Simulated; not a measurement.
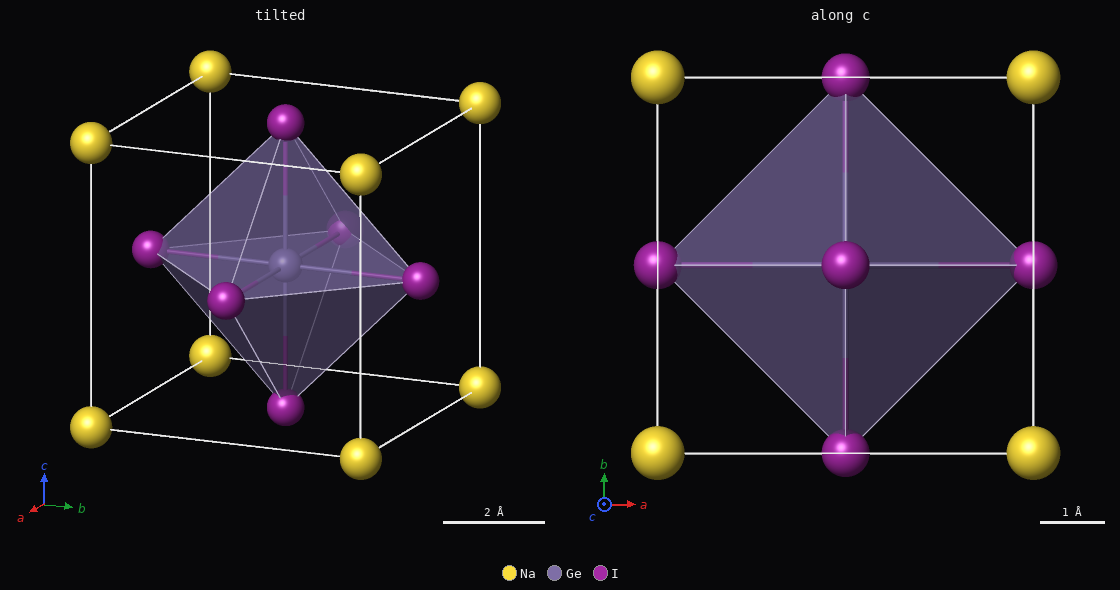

Shown here is a polyhedral view of the crystal, taken slightly off an axis and along the c axis. The lines enclose the conventional unit cell; boundary atoms appear with their images.

NaGeI3, cubic perovskite, space group Pm-3m (No. 221), a = 5.889 Å, b = 5.889 Å, c = 5.889 Å, α = 90.00°, β = 90.00°, γ = 90.00°. The model was built from a structure type filled with these elements by a generator (whether the compound takes this form wasn't checked). Earlier steps of the study, as a rule a relaxation of our own, may have changed the cell and positions, so they can lie some per cent off the listed ones. An electronic-structure calculation with the program was run on it.

This one geometry was computed with an electronic-structure code (DFT, plane waves, PAW) at three levels of theory: PBE, r2SCAN and HSE06. It was relaxed beforehand with r2SCAN.

> How does the band gap change with the level of theory?

PBE: a gap of 0.42 eV, direct; r2SCAN: a gap of 0.47 eV, direct; HSE06: a gap of 0.78 eV, direct.

> Collect the results in a table.

| level | cutoff (eV) | k-mesh of the run's cell | gap (eV) | pressure (GPa) |
| --- | --- | --- | --- | --- |
| PBE | 420 | 4×4×4 | 0.42 | 0.4 |
| r2SCAN | 500 | 4×4×4 | 0.47 | 0.0 |
| HSE06 | 420 | 4×4×4 | 0.78 | 0.0 |

Gaps are taken on the k-mesh, the band path or extra points of each run.

Wall times with 5 atoms in the input: PBE single point, 2.2 s; r2SCAN single point, 5.1 s; HSE06 single point, 1.7 min. They ran on 4 threads of Arm Neoverse V1. Launch command: `dft run input.yaml --threads 4 --pin off --max-ram 4608MiB --backend cpu --events-out ev --progress --plain --runs-dir out`. This isn't a like-for-like benchmark. The hosts were shared with other jobs. The program was a development build.
